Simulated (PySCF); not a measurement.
```yaml
atoms:
  - { symbol: C, position_ang: [-2.9198, 0.7012, -0.1332] }
  - { symbol: C, position_ang: [-2.4847, -0.6574, -0.6563] }
  - { symbol: C, position_ang: [-1.4980, -1.3279, 0.3170] }
  - { symbol: Al, position_ang: [0.0893, -0.1243, 0.4493] }
  - { symbol: S, position_ang: [1.0604, 0.6690, -1.3682] }
  - { symbol: C, position_ang: [2.6483, 1.0812, -0.5301] }
  - { symbol: C, position_ang: [3.4552, -0.1630, -0.2182] }
  - { symbol: H, position_ang: [-2.0277, 1.3202, 0.0439] }
  - { symbol: H, position_ang: [-3.4519, 0.6032, 0.8111] }
  - { symbol: H, position_ang: [-3.5592, 1.2185, -0.8449] }
  - { symbol: H, position_ang: [-3.3630, -1.2901, -0.8127] }
  - { symbol: H, position_ang: [-1.9961, -0.5221, -1.6282] }
  - { symbol: H, position_ang: [-1.2759, -2.3386, -0.0535] }
  - { symbol: H, position_ang: [-1.9882, -1.4721, 1.2892] }
  - { symbol: H, position_ang: [0.7524, 0.3638, 1.7583] }
  - { symbol: H, position_ang: [3.1776, 1.7359, -1.2208] }
  - { symbol: H, position_ang: [2.4227, 1.6350, 0.3858] }
  - { symbol: H, position_ang: [4.4117, 0.1102, 0.2250] }
  - { symbol: H, position_ang: [3.6365, -0.7377, -1.1236] }
  - { symbol: H, position_ang: [2.9054, -0.7945, 0.4877] }
```

Geometry: GFN2-xTB.

Computed with PBE0/pcSseg-1, SCF density, gas phase, non-relativistic in PySCF 2.14.0.

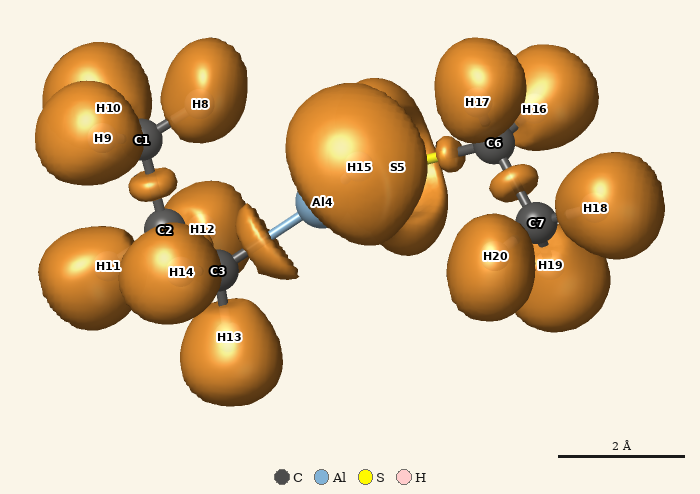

C5H13AlS (SMILES CC[CH2][AlH][S]CC). Isosurface of the electron localisation function at 0.85 (orange), seen at a tilt. Core shells and regions of very low density are left out.

### Describe the localisation domains.

At this value the surface marks out one region between bonded Al–C atoms (shared pairs), three regions between bonded C–C atoms (shared pairs), one region between bonded C–S atoms (shared pairs), 13 regions around hydrogen nuclei and one region on S in which the atom's valence shell and bonds are merged.

Values along some short contacts:
C–C (1.52 Å): the ELF peaks at about 0.95 between the atoms; a covalent bond. C–S (1.84 Å): the ELF peaks at about 0.90 between the atoms (a covalent bond).

Run time: the PBE0/pcSseg-1 NMR shielding run behind this (20 atoms in its input) took 75 s on one thread of Arm Neoverse N1, with a peak memory of 0.88 GiB. The host was shared, so the time is rough.
